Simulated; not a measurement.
Np⁸⁹⁺ (Z = 93, 4 electrons) in the configuration [He] 2s2. Level of theory: Dirac Kohn-Sham, exchange-only PBE, spin-unpolarised, spherical densities, finite nucleus. Computed with the in-house radial solver.

```
Z 93
configuration [He] 2s2
relativity Dirac
functional pbe,
spin unpolarised
j_filling energy
nucleus finite rms 5.7436 fm
c 137.035999084
```

Wanted: the number of electrons inside radius r (solid) and the radial density 4πr²ρ (dashed).

The count levels off at 4 electrons. Half of them lie within 0.0254 bohr, 90 % within 0.0721 bohr and 99 % within 0.110 bohr. The radial density has a minimum at 0.0294 bohr, where the count stands at 2.1; this parts the shells that the density resolves.

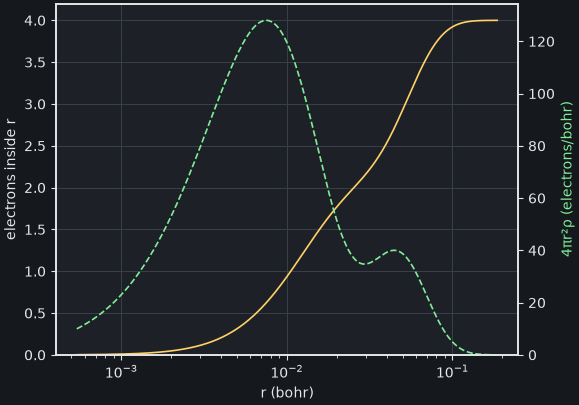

Run time: the run behind this took 0.02 s of wall time on one thread (processor not recorded).
